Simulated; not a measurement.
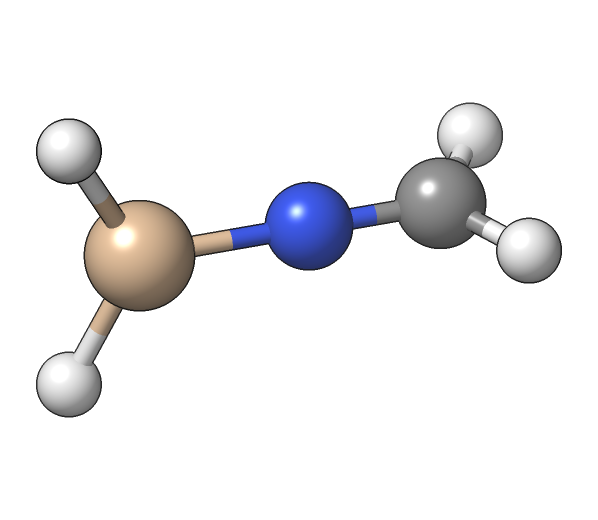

A ball-and-stick model of a molecule. Colours: carbon grey, nitrogen blue, silicon light orange, hydrogen white.

State: charge +1, singlet. The computed structure is the end point of a PBE0-D4/def2-TZVP optimisation. No frequency run is at hand to confirm it as a minimum.

What does the picture show?

It has 7 atoms: 1 carbon, 4 hydrogen, 1 nitrogen and 1 silicon (CH₄NSi⁺). This geometry has C2v symmetry. Coordination: 1 C trigonal planar; 1 N linear; 1 Si trigonal planar.

Run time: the PBE0-D4/def2-TZVP run behind this (7 atoms in its input) took 18 s of wall time on 2 threads of Arm Neoverse V2. The host was shared with other jobs. The program was a development build.
